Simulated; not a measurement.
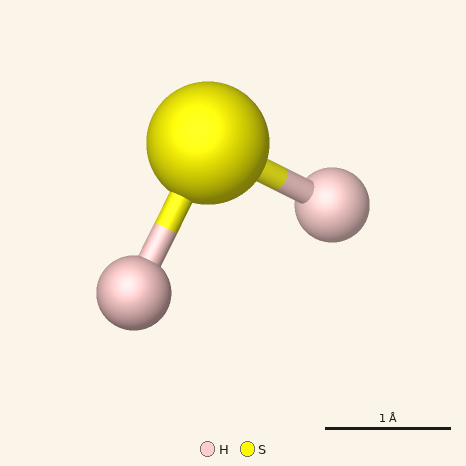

Rendered structure (ball-and-stick style).

> Which formula does it have?

H2S, 3 atoms: 2 hydrogen and 1 sulfur.

> What is the point group of this geometry?

C2v.

> Count the bonded pairs by element.

2 S–H. Sticks follow a distance rule.

More results for the same structure follow; atom numbers are the same in all pictures, views and colours differ. Computed geometry: PBE0-D4/def2-TZVP optimisation.

### Geometry

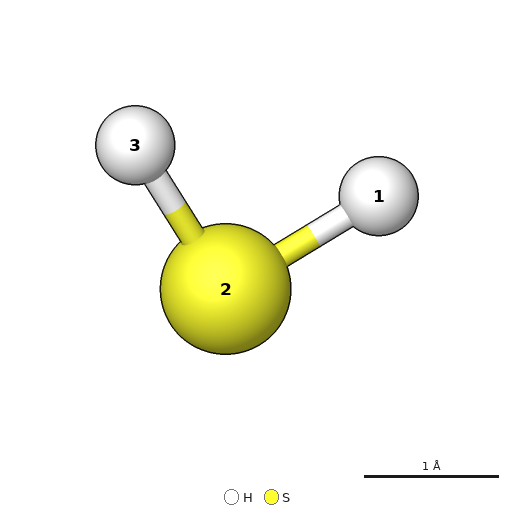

The atoms are numbered.

What are the angles H1–S2–H3?

| angle | degrees |
| --- | --- |
| H1–S2–H3 | 92.3 |

### Charges

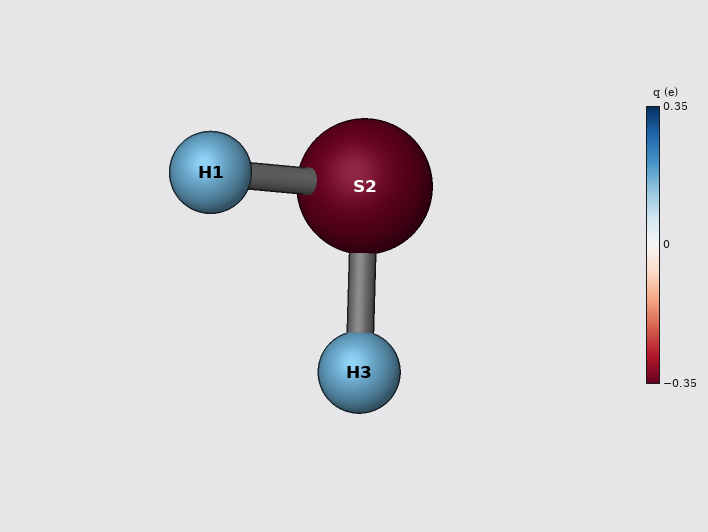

Atoms are coloured by their Mulliken charges. Properties computed with RKS PBE0-D4/def2-TZVP.

Give the Mulliken charges atom by atom.

```csv
atom,value (e)
H1,0.17
S2,−0.35
H3,0.17
```

### Dipole moment

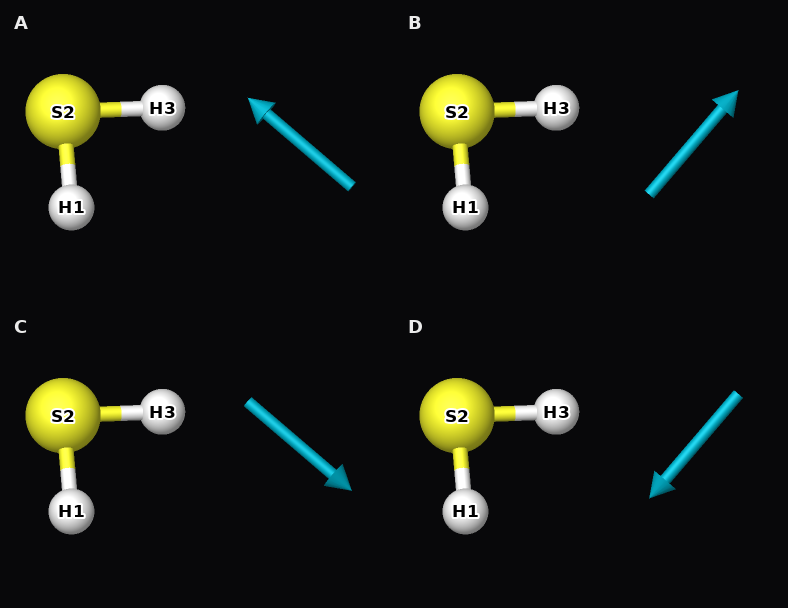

The same molecule four times, each with an arrow. Properties computed with RKS PBE0-D4/def2-TZVP.

> Which arrow points along the dipole moment, from the negative to the positive end?

C. The dipole moment is 1.16 D; it points from the side of S2 to the side of H1, H3 (the outermost atoms at the two ends).

### Electronic properties

Properties computed with RKS PBE0-D4/def2-TZVPP.

What does the calculation give?

- HOMO energy (Kohn–Sham orbital): −7.49 eV
- LUMO energy (Kohn–Sham orbital): 0.60 eV
- HOMO–LUMO gap: 8.09 eV

Mulliken values depend strongly on the basis set and can even reverse the polarity of a bond.

Wall-clock times with 3 atoms in the input: PBE0-D4/def2-TZVPP, 0.35 s; PBE0-D4/def2-TZVP relaxation, 0.95 s; PBE0-D4/def2-TZVP vibrational analysis, 1.2 s. They ran on 4 threads of Arm Neoverse N1. Launch command: `dft run in.yaml --threads 4 --pin off --events-out ev --progress --plain --max-ram 9574MiB`. This isn't a like-for-like benchmark. The hosts were shared, and the program was a development build.
